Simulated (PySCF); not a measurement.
# NMR shielding calculation, with input and output: C₄H₅F₃Ge

System: C₄H₅F₃Ge, SMILES CC#[C][GeH2][C](F)(F)F.
Method: GIAO PBE0/6-31G NMR shielding, non-relativistic, gas phase (PySCF 2.14.0).

The run did not end well. The geometry comes from this level: GFN2-xTB.

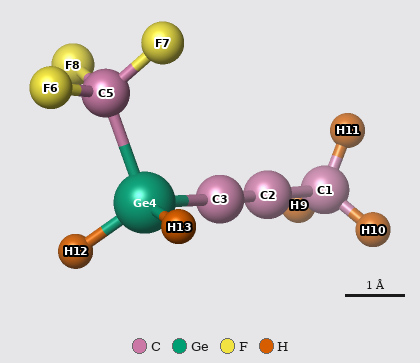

Figure 1. The structure (ball-and-stick view, seen at a tilt; atoms are numbered from 1 in the order of the input). Sticks mark near contacts.

## Input
```
{"job": {"kind": "nmr", "xc": "PBE0", "basis": "6-31G", "pop": false, "scf": {"guess": "random", "diis": false, "max_cycle": 53}}, "charge": 0, "multiplicity": 1}
C      2.532849     1.224602     1.168342
C      1.514013     0.428348     0.531264
C      0.664589    -0.244497    -0.001050
Ge    -0.700108    -1.249201    -0.817214
C     -2.421362    -0.317091    -0.384881
F     -3.487394    -0.945747    -0.915897
F     -2.648143    -0.239559     0.939257
F     -2.454186     0.944668    -0.851558
H      2.966202     1.916968     0.447650
H      3.317904     0.578510     1.559265
H      2.095994     1.791400     1.989559
H     -0.579374    -1.257406    -2.308073
H     -0.805374    -2.630510    -0.252984
```

The first line tells a small driver script what to run in PySCF; the rest is the geometry in Å.

Run on 1 CPU thread, shared host.

Launch command:
```bash
OMP_NUM_THREADS=1 python <driver script> task.json out
```

## Output
```
start from random orthonormal orbitals
final grid: 119544 points
cycle   1  E = -2407.8573742966  dE = -9.458e+02  |g| = 8.372e+00  |ddm| = 1.848e+03
cycle   2  E = -1963.8722726411  dE =  4.440e+02  |g| = 1.088e+01  |ddm| = 2.880e+03
cycle   3  E = -2270.1620213053  dE = -3.063e+02  |g| = 8.739e+00  |ddm| = 2.851e+03
cycle   4  E = -1951.4131632380  dE =  3.187e+02  |g| = 8.696e+00  |ddm| = 3.240e+03
cycle   5  E = -2268.8785587779  dE = -3.175e+02  |g| = 8.853e+00  |ddm| = 3.248e+03
cycle   6  E = -1951.2006875854  dE =  3.177e+02  |g| = 8.760e+00  |ddm| = 3.330e+03
cycle   7  E = -2268.8201918764  dE = -3.176e+02  |g| = 8.861e+00  |ddm| = 3.331e+03
cycle   8  E = -1951.1728713289  dE =  3.176e+02  |g| = 8.768e+00  |ddm| = 3.342e+03
cycle   9  E = -2268.8127009611  dE = -3.176e+02  |g| = 8.862e+00  |ddm| = 3.342e+03
cycle  10  E = -1951.1690741253  dE =  3.176e+02  |g| = 8.770e+00  |ddm| = 3.343e+03
cycle  11  E = -2268.8116799632  dE = -3.176e+02  |g| = 8.862e+00  |ddm| = 3.343e+03
cycle  12  E = -1951.1685536184  dE =  3.176e+02  |g| = 8.770e+00  |ddm| = 3.343e+03
cycle  13  E = -2268.8115400240  dE = -3.176e+02  |g| = 8.862e+00  |ddm| = 3.343e+03
cycle  14  E = -1951.1684822249  dE =  3.176e+02  |g| = 8.770e+00  |ddm| = 3.343e+03
cycle  15  E = -2268.8115208299  dE = -3.176e+02  |g| = 8.862e+00  |ddm| = 3.343e+03
cycle  16  E = -1951.1684724316  dE =  3.176e+02  |g| = 8.770e+00  |ddm| = 3.343e+03
cycle  17  E = -2268.8115181970  dE = -3.176e+02  |g| = 8.862e+00  |ddm| = 3.343e+03
cycle  18  E = -1951.1684710882  dE =  3.176e+02  |g| = 8.770e+00  |ddm| = 3.343e+03
cycle  19  E = -2268.8115178358  dE = -3.176e+02  |g| = 8.862e+00  |ddm| = 3.343e+03
cycle  20  E = -1951.1684709039  dE =  3.176e+02  |g| = 8.770e+00  |ddm| = 3.343e+03
cycle  21  E = -2268.8115177863  dE = -3.176e+02  |g| = 8.862e+00  |ddm| = 3.343e+03
cycle  22  E = -1951.1684708786  dE =  3.176e+02  |g| = 8.770e+00  |ddm| = 3.343e+03
cycle  23  E = -2268.8115177795  dE = -3.176e+02  |g| = 8.862e+00  |ddm| = 3.343e+03
cycle  24  E = -1951.1684708751  dE =  3.176e+02  |g| = 8.770e+00  |ddm| = 3.343e+03
cycle  25  E = -2268.8115177785  dE = -3.176e+02  |g| = 8.862e+00  |ddm| = 3.343e+03
cycle  26  E = -1951.1684708746  dE =  3.176e+02  |g| = 8.770e+00  |ddm| = 3.343e+03
cycle  27  E = -2268.8115177784  dE = -3.176e+02  |g| = 8.862e+00  |ddm| = 3.343e+03
cycle  28  E = -1951.1684708746  dE =  3.176e+02  |g| = 8.770e+00  |ddm| = 3.343e+03
cycle  29  E = -2268.8115177784  dE = -3.176e+02  |g| = 8.862e+00  |ddm| = 3.343e+03
cycle  30  E = -1951.1684708746  dE =  3.176e+02  |g| = 8.770e+00  |ddm| = 3.343e+03
cycle  31  E = -2268.8115177784  dE = -3.176e+02  |g| = 8.862e+00  |ddm| = 3.343e+03
cycle  32  E = -1951.1684708746  dE =  3.176e+02  |g| = 8.770e+00  |ddm| = 3.343e+03
cycle  33  E = -2268.8115177784  dE = -3.176e+02  |g| = 8.862e+00  |ddm| = 3.343e+03
cycle  34  E = -1951.1684708745  dE =  3.176e+02  |g| = 8.770e+00  |ddm| = 3.343e+03
cycle  35  E = -2268.8115177784  dE = -3.176e+02  |g| = 8.862e+00  |ddm| = 3.343e+03
cycle  36  E = -1951.1684708746  dE =  3.176e+02  |g| = 8.770e+00  |ddm| = 3.343e+03
cycle  37  E = -2268.8115177784  dE = -3.176e+02  |g| = 8.862e+00  |ddm| = 3.343e+03
cycle  38  E = -1951.1684708746  dE =  3.176e+02  |g| = 8.770e+00  |ddm| = 3.343e+03
cycle  39  E = -2268.8115177784  dE = -3.176e+02  |g| = 8.862e+00  |ddm| = 3.343e+03
cycle  40  E = -1951.1684708745  dE =  3.176e+02  |g| = 8.770e+00  |ddm| = 3.343e+03
cycle  41  E = -2268.8115177784  dE = -3.176e+02  |g| = 8.862e+00  |ddm| = 3.343e+03
cycle  42  E = -1951.1684708746  dE =  3.176e+02  |g| = 8.770e+00  |ddm| = 3.343e+03
cycle  43  E = -2268.8115177784  dE = -3.176e+02  |g| = 8.862e+00  |ddm| = 3.343e+03
cycle  44  E = -1951.1684708746  dE =  3.176e+02  |g| = 8.770e+00  |ddm| = 3.343e+03
cycle  45  E = -2268.8115177784  dE = -3.176e+02  |g| = 8.862e+00  |ddm| = 3.343e+03
cycle  46  E = -1951.1684708745  dE =  3.176e+02  |g| = 8.770e+00  |ddm| = 3.343e+03
cycle  47  E = -2268.8115177784  dE = -3.176e+02  |g| = 8.862e+00  |ddm| = 3.343e+03
cycle  48  E = -1951.1684708746  dE =  3.176e+02  |g| = 8.770e+00  |ddm| = 3.343e+03
cycle  49  E = -2268.8115177784  dE = -3.176e+02  |g| = 8.862e+00  |ddm| = 3.343e+03
cycle  50  E = -1951.1684708746  dE =  3.176e+02  |g| = 8.770e+00  |ddm| = 3.343e+03
cycle  51  E = -2268.8115177784  dE = -3.176e+02  |g| = 8.862e+00  |ddm| = 3.343e+03
cycle  52  E = -1951.1684708745  dE =  3.176e+02  |g| = 8.770e+00  |ddm| = 3.343e+03
cycle  53  E = -2268.8115177784  dE = -3.176e+02  |g| = 8.862e+00  |ddm| = 3.343e+03
SCF not converged, last energy = -2268.8115177784
```

## Outcome

```csv
quantity,value
outcome,not converged
total energy,−2268.811518 hartree
HOMO,−213.36 eV
LUMO,−200.40 eV
dipole moment,392.79 D
wall time,17 s
peak memory,0.55 GiB
```

Some settings of this run were drawn to be unusual or wrong. The run did not converge. At least one of its steps failed, so the values that rest on that step are not results. Spin–orbit coupling is left out, which matters for the heavy atoms.

Hardware used: one thread of Intel Xeon Platinum 8488C. The machine was shared with other jobs.
